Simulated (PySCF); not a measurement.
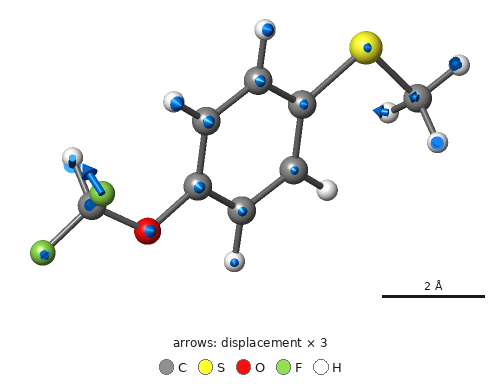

A relaxation of C8H8F2OS. The starting structure is drawn; blue arrows show the displacements, magnified 3 times. The two geometries are superimposed by the best rigid fit.

Style: ball-and-stick. Shown at a tilt.

The start comes from GFN2-xTB.

Computed with PBE0-D3(BJ)/def2-SVP geometry optimisation, gas phase (PySCF 2.14.0, density-fitted response routines). 

> What did the optimiser do to the structure, and how much energy did it gain?

The largest move after the best rigid fit is that of an F atom, 0.27 Å. By element the largest moves are F 0.27 Å, H 0.26 Å, O 0.10 Å, C 0.09 Å, S 0.05 Å. Among the contacts that change: C–O 1.392 → 1.372 Å, C–S 1.816 → 1.797 Å, C–H 1.086 → 1.100 Å, C–O 1.344 → 1.358 Å. Among the angles between lasting bonds that change: O–C–H 114.8° → 112.5°. Over 10 geometry steps the energy falls by 0.077 eV.

The PBE0-D3(BJ)/def2-SVP geometry optimisation behind this (20 atoms in its input) took 6.9 min of wall time on one thread of Arm Neoverse V1, with a peak memory of 0.94 GiB. The host was shared with other jobs.
